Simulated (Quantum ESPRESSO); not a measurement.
# Carriers in CdF2 (invented, CdI2 type)

How do electrons and holes move in CdF2 (invented, CdI2 type)? Find the band edges, their curvature and the transport coefficients against doping.

Calculated with Quantum ESPRESSO 7.5; DFT PBE, scalar-relativistic, plane waves, GBRV ultrasoft pseudopotentials.

## 1. Starting point

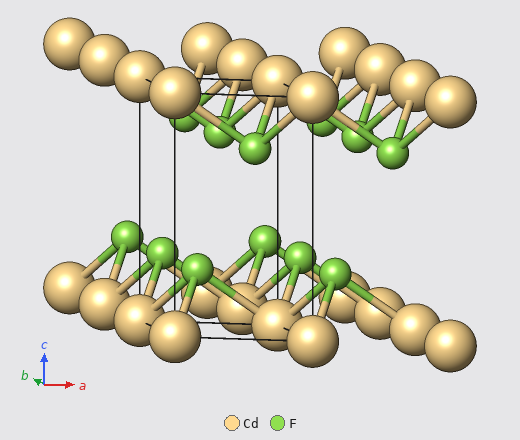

The cell as given, slightly off an axis (cadmium orange, fluorine green). 2×3×1 cells are drawn. Bonds to atoms that aren't drawn are left out. Some periodic images of atoms are drawn too.

## 2. A first look on a coarse mesh

A cheap first run: it tells metal from semiconductor and sets the mesh and the occupations of what follows.

The input, probe.in:

```
&control
   calculation = 'scf'
   prefix = 'x'
   outdir = './tmp'
   pseudo_dir = './pseudo'
   tprnfor = .true.
   tstress = .true.
   verbosity = 'high'
/
&system
   ibrav = 0
   nat = 3
   ntyp = 2
   ecutwfc = 45.0
   ecutrho = 270.0
   occupations = 'smearing'
   smearing = 'gaussian'
   degauss = 0.01
/
&electrons
   conv_thr = 1.0d-07
   mixing_beta = 0.7
   electron_maxstep = 100
/
ATOMIC_SPECIES
 Cd    112.4140  Cd.upf
 F      18.9984  F.upf
CELL_PARAMETERS angstrom
     3.224408329    0.000000000    0.000000000
    -1.612204165    2.792419525    0.000000000
     0.000000000    0.000000000    5.532720000
ATOMIC_POSITIONS crystal
 Cd     0.000000000   0.000000000   0.000000000
 F      0.333333333   0.666666667   0.237923000
 F      0.666666667   0.333333333   0.762077000
K_POINTS automatic
 6 6 4 0 0 0
```

Launch:

```
> OMP_NUM_THREADS=1 mpirun -n 4 pw.x -nk 4 -in probe.in > probe.out
```

What it wrote:

```text
Program PWSCF v.7.5

     This program is part of the open-source Quantum ESPRESSO suite
     for quantum simulation of materials; please cite
         "P. Giannozzi et al., J. Phys.:Condens. Matter 21 395502 (2009);
         "P. Giannozzi et al., J. Phys.:Condens. Matter 29 465901 (2017);
         "P. Giannozzi et al., J. Chem. Phys. 152 154105 (2020);
     in publications or presentations arising from this work. More details at

     Message from routine setup:
     using ibrav=0 with symmetry is DISCOURAGED, use correct ibrav instead

     G-vector sticks info
     --------------------
     sticks:   dense  smooth     PW     G-vecs:    dense   smooth      PW
     Sum         685     451    151                25195    13623    2323

     Using Slab Decomposition

     bravais-lattice index     =            0
     lattice parameter (alat)  =       6.0932  a.u.
     unit-cell volume          =     336.1754 (a.u.)^3
     number of atoms/cell      =            3
     number of atomic types    =            2
     number of electrons       =        26.00
     number of Kohn-Sham states=           17
     kinetic-energy cutoff     =      45.0000  Ry
     charge density cutoff     =     270.0000  Ry
     scf convergence threshold =      1.0E-07
     mixing beta               =       0.7000
     number of iterations used =            8  plain     mixing
     Exchange-correlation=  SLA  PW   PBX  PBC
                           (   1   4   3   4   0   0   0)

     celldm(1)=   6.093249  celldm(2)=   0.000000  celldm(3)=   0.000000
     celldm(4)=   0.000000  celldm(5)=   0.000000  celldm(6)=   0.000000

     crystal axes: (cart. coord. in units of alat)
               a(1) = (   1.000000   0.000000   0.000000 )
               a(2) = (  -0.500000   0.866025   0.000000 )
               a(3) = (   0.000000   0.000000   1.715887 )

     reciprocal axes: (cart. coord. in units 2 pi/alat)
               b(1) = (  1.000000  0.577350 -0.000000 )
               b(2) = (  0.000000  1.154701  0.000000 )
               b(3) = (  0.000000 -0.000000  0.582789 )

     PseudoPot. # 1 for Cd read from file:
     ./pseudo/Cd.upf
     Pseudo is Ultrasoft + core correction, Zval = 12.0
     Using radial grid of  889 points,  6 beta functions with:
                l(1) =   0
                l(2) =   0
                l(3) =   1
                l(4) =   1
                l(5) =   2
                l(6) =   2
     Q(r) pseudized with  6 coefficients,  rinner =    1.000   1.000   1.000
                                                       1.000   1.000

     PseudoPot. # 2 for F  read from file:
     ./pseudo/F.upf
     Pseudo is Ultrasoft, Zval =  7.0
     Using radial grid of  799 points,  4 beta functions with:
                l(1) =   0
                l(2) =   0
                l(3) =   1
                l(4) =   1
     Q(r) pseudized with  8 coefficients,  rinner =    0.950   0.950   0.950

     atomic species   valence    mass     pseudopotential
     Cd               12.00   112.41400     Cd( 1.00)
     F                 7.00    18.99840     F ( 1.00)

     12 Sym. Ops., with inversion, found

                                    s                        frac. trans.

      isym =  1     identity

 cryst.   s( 1) = (     1          0          0      )
                  (     0          1          0      )
                  (     0          0          1      )

 cart.    s( 1) = (  1.0000000  0.0000000  0.0000000 )
                  (  0.0000000  1.0000000  0.0000000 )
                  (  0.0000000  0.0000000  1.0000000 )

      isym =  2     180 deg rotation - cart. axis [1,0,0]

 cryst.   s( 2) = (     1          0          0      )
                  (    -1         -1          0      )
                  (     0          0         -1      )

 cart.    s( 2) = (  1.0000000  0.0000000  0.0000000 )
                  (  0.0000000 -1.0000000  0.0000000 )
                  (  0.0000000  0.0000000 -1.0000000 )

      isym =  3     120 deg rotation - cryst. axis [0,0,1]

 cryst.   s( 3) = (     0          1          0      )
                  (    -1         -1          0      )
                  (     0          0          1      )

 cart.    s( 3) = ( -0.5000000 -0.8660254  0.0000000 )
                  (  0.8660254 -0.5000000  0.0000000 )
                  (  0.0000000  0.0000000  1.0000000 )

      isym =  4     120 deg rotation - cryst. axis [0,0,-1]

 cryst.   s( 4) = (    -1         -1          0      )
                  (     1          0          0      )
                  (     0          0          1      )

 cart.    s( 4) = ( -0.5000000  0.8660254  0.0000000 )
                  ( -0.8660254 -0.5000000  0.0000000 )
                  (  0.0000000  0.0000000  1.0000000 )

      isym =  5     180 deg rotation - cryst. axis [0,1,0]

 cryst.   s( 5) = (    -1         -1          0      )
[...]
cart.    s( 5) = ( -0.5000000 -0.8660254  0.0000000 )
[...]
isym =  6     180 deg rotation - cryst. axis [1,1,0]

 cryst.   s( 6) = (     0          1          0      )
[...]
cart.    s( 6) = ( -0.5000000  0.8660254  0.0000000 )
[...]
isym =  7     inversion

 cryst.   s( 7) = (    -1          0          0      )
[...]
cart.    s( 7) = ( -1.0000000 -0.0000000  0.0000000 )
[...]
isym =  8     inv. 180 deg rotation - cart. axis [1,0,0]

 cryst.   s( 8) = (    -1          0          0      )
[...]
cart.    s( 8) = ( -1.0000000 -0.0000000  0.0000000 )
[...]
isym =  9     inv. 120 deg rotation - cryst. axis [0,0,1]

 cryst.   s( 9) = (     0         -1          0      )
[...]
cart.    s( 9) = (  0.5000000  0.8660254  0.0000000 )
[...]
isym = 10     inv. 120 deg rotation - cryst. axis [0,0,-1]

 cryst.   s(10) = (     1          1          0      )
[...]
cart.    s(10) = (  0.5000000 -0.8660254  0.0000000 )
[...]
isym = 11     inv. 180 deg rotation - cryst. axis [0,1,0]

 cryst.   s(11) = (     1          1          0      )
                  (     0         -1          0      )
                  (     0          0          1      )

 cart.    s(11) = (  0.5000000  0.8660254  0.0000000 )
                  (  0.8660254 -0.5000000  0.0000000 )
                  (  0.0000000  0.0000000  1.0000000 )

      isym = 12     inv. 180 deg rotation - cryst. axis [1,1,0]

 cryst.   s(12) = (     0         -1          0      )
[...]
occupation numbers
[...]
k = 0.0000-0.5774 0.1457 (  1702 PWs)   bands (ev):

[...]
occupation numbers
[...]
k = 0.0000-0.5774-0.2914 (  1696 PWs)   bands (ev):

[...]
occupation numbers
[...]
k = 0.1667 0.2887 0.0000 (  1727 PWs)   bands (ev):

[...]
occupation numbers
[...]
k = 0.1667 0.2887 0.1457 (  1716 PWs)   bands (ev):

[...]
occupation numbers
[...]
k = 0.1667 0.2887-0.2914 (  1730 PWs)   bands (ev):

[...]
occupation numbers
[...]
k = 0.1667 0.4811 0.0000 (  1704 PWs)   bands (ev):

[...]
occupation numbers
[...]
k = 0.1667 0.4811 0.1457 (  1708 PWs)   bands (ev):

[...]
occupation numbers
[...]
k = 0.1667 0.4811-0.2914 (  1696 PWs)   bands (ev):

[...]
occupation numbers
[...]
k = 0.3333 0.5774 0.0000 (  1716 PWs)   bands (ev):

[...]
occupation numbers
[...]
k = 0.3333 0.5774 0.1457 (  1710 PWs)   bands (ev):

[...]
occupation numbers
[...]
k = 0.3333 0.5774-0.2914 (  1704 PWs)   bands (ev):

[...]
14.0534

     occupation numbers
[...]
0.0000

          k = 0.0000 0.1925-0.1457 (  1724 PWs)   bands (ev):

[...]
16.0544

     occupation numbers
[...]
0.0000

          k = 0.0000 0.3849-0.1457 (  1716 PWs)   bands (ev):

   -18.5146 -18.4394  -4.1234  -3.7012  -3.5317  -3.3062  -3.1520  -1.1530
    -0.3427   0.0819   0.2588   1.2586   1.3865   7.2186  11.8357  12.5554
    15.7905

     occupation numbers
     1.0000   1.0000   1.0000   1.0000   1.0000   1.0000   1.0000   1.0000
     1.0000   1.0000   1.0000   1.0000   1.0000   0.0000   0.0000   0.0000
     0.0000

          k =-0.1667 0.4811-0.1457 (  1708 PWs)   bands (ev):

   -18.4489 -18.4305  -3.9680  -3.7371  -3.5793  -3.2786  -3.0644  -0.9849
    -0.6076  -0.0298   0.0895   1.2035   1.3002   8.4880  10.8787  13.6098
    14.0217

     occupation numbers
     1.0000   1.0000   1.0000   1.0000   1.0000   1.0000   1.0000   1.0000
     1.0000   1.0000   1.0000   1.0000   1.0000   0.0000   0.0000   0.0000
     0.0000

     the Fermi energy is     2.5535 ev

!    total energy              =    -212.07192059 Ry
     estimated scf accuracy    <       0.00000008 Ry
     smearing contrib. (-TS)   =      -0.00000000 Ry
     internal energy E=F+TS    =    -212.07192059 Ry

     The total energy is F=E-TS. E is the sum of the following terms:
     one-electron contribution =    -106.83585090 Ry
     hartree contribution      =      72.36815032 Ry
     xc contribution           =     -58.15529348 Ry
     ewald contribution        =    -119.44892653 Ry

     convergence has been achieved in   6 iterations

     negative rho (up, down):  2.392E-02 0.000E+00

     Forces acting on atoms (cartesian axes, Ry/au):

     atom    1 type  1   force =     0.00000000   -0.00000000    0.00000000
     atom    2 type  2   force =     0.00000000   -0.00000000   -0.02835435
     atom    3 type  2   force =     0.00000000   -0.00000000    0.02835435
     The non-local contrib.  to forces
     atom    1 type  1   force =    -0.00000000    0.00000000    0.00000000
     atom    2 type  2   force =     0.00000000   -0.00000000   -1.01019585
     atom    3 type  2   force =     0.00000000    0.00000000    1.01019585
     The ionic contribution  to forces
     atom    1 type  1   force =    -0.00000000   -0.00000000   -0.00000000
     atom    2 type  2   force =     0.00000001   -0.00000000   13.83207237
     atom    3 type  2   force =    -0.00000001    0.00000000  -13.83207237
     The local contribution  to forces
     atom    1 type  1   force =     0.00000000   -0.00000000    0.00000000
     atom    2 type  2   force =     0.00000020   -0.00000012  -12.85032630
     atom    3 type  2   force =    -0.00000020    0.00000012   12.85032630
     The core correction contribution to forces
     atom    1 type  1   force =    -0.00000000    0.00000000   -0.00000000
     atom    2 type  2   force =     0.00000000    0.00000000    0.00000000
     atom    3 type  2   force =     0.00000000    0.00000000    0.00000000
     The Hubbard contrib.    to forces
     atom    1 type  1   force =     0.00000000    0.00000000    0.00000000
     atom    2 type  2   force =     0.00000000    0.00000000    0.00000000
     atom    3 type  2   force =     0.00000000    0.00000000    0.00000000
     The SCF correction term to forces
     atom    1 type  1   force =    -0.00000000    0.00000000   -0.00000000
     atom    2 type  2   force =    -0.00000000    0.00000000    0.00009543
     atom    3 type  2   force =     0.00000000   -0.00000000   -0.00009543

     Total force =     0.040099     Total SCF correction =     0.000135

     Computing stress (Cartesian axis) and pressure

     negative rho (up, down):  2.392E-02 0.000E+00
          total   stress  (Ry/bohr**3)                   (kbar)     P=       25.62
   0.00047415   0.00000000   0.00000000           69.75        0.00        0.00
   0.00000000   0.00047415  -0.00000000            0.00       69.75       -0.00
   0.00000000  -0.00000000  -0.00042573            0.00       -0.00      -62.63

     kinetic stress (kbar)  18588.38      0.00     -0.00
                                0.00  18588.38     -0.00
                                0.00      0.00  18645.95

     local   stress (kbar) -19924.01      0.00     -0.00
                                0.00 -19924.01      0.00
                               -0.00      0.00  23740.85

     nonloc. stress (kbar)   -622.98     -0.00      0.00
                               -0.00   -622.98     -0.00
                                0.00     -0.00   -630.74

     hartree stress (kbar)  16776.73     -0.00     -0.00
                               -0.00  16776.73      0.00
                               -0.00      0.00  -1886.30

     exc-cor stress (kbar)   5099.99     -0.00      0.00
                               -0.00   5099.99      0.00
                                0.00      0.00   5093.46

     corecor stress (kbar) -10818.26      0.00      0.00
                                0.00 -10818.26     -0.00
                                0.00     -0.00 -10817.09

     ewald   stress (kbar)  -9030.11     -0.00      0.00
                               -0.00  -9030.11     -0.00
                                0.00     -0.00 -34208.75

     hubbard stress (kbar)      0.00      0.00      0.00
                                0.00      0.00      0.00
                                0.00      0.00      0.00

     DFT-D   stress (kbar)      0.00      0.00      0.00
[...]
XDM     stress (kbar)      0.00      0.00      0.00
[...]
dft-nl  stress (kbar)      0.00      0.00      0.00
                                0.00      0.00      0.00
                                0.00      0.00      0.00

     TS-vdW  stress (kbar)      0.00      0.00      0.00
                                0.00      0.00      0.00
                                0.00      0.00      0.00

     MDB     stress (kbar)      0.00      0.00      0.00
                                0.00      0.00      0.00
                                0.00      0.00      0.00

     3D-RISM stress (kbar)      0.00      0.00      0.00
                                0.00      0.00      0.00
                                0.00      0.00      0.00

     Writing all to output data dir ./tmp/x.save/ :
     XML data file, charge density, pseudopotentials, collected wavefunctions

   JOB DONE.
```

Elapsed: 2.8 s, on 4 MPI ranks of Arm Neoverse V2, shared host; peak memory 0.08 GiB.

A gap read on the k-mesh alone can miss the band edges.

Numbers from this step:

| Quantity | Value |
| --- | --- |
| free energy | -2885.3855 eV |
| energy per atom | -961.7952 eV |
| volume per atom | 16.61 Å³ |
| pressure | 2.562 GPa |
| gap on the ground-state mesh | 3.166 eV |

Force by atom:

| atom | x (eV/Å) | y (eV/Å) | z (eV/Å) | size |
| --- | --- | --- | --- | --- |
| Cd1 | 0.000 | 0.000 | 0.000 | 0.000 |
| F2 | 0.000 | 0.000 | -0.729 | 0.729 |
| F3 | 0.000 | 0.000 | 0.729 | 0.729 |

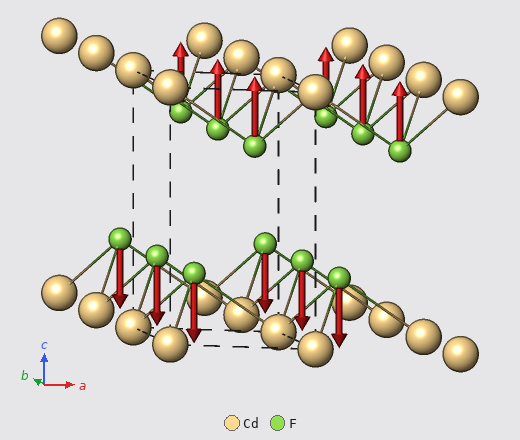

Force as arrows, the longest 0.729 eV/Å. Bonds to atoms that aren't drawn are left out. 2×3×1 cells are drawn. Some periodic images of atoms are drawn too.

The cell starts compressed (2.6 GPa), and the mesh shows a gap of 3.17 eV.

[end of part 1 of 5]

[Launcher and loader lines and one remark on files are left out of these logs.]

[Logs are printed without paths, hosts, clocks, repeated set-up lines and the standing remarks that a program may print on its own settings, such as how far it seeks lower states.]

[Hosts, paths, dates, database ids (printed as entryN), source tags and the programs' standing remarks are cut or masked in the printed files.]
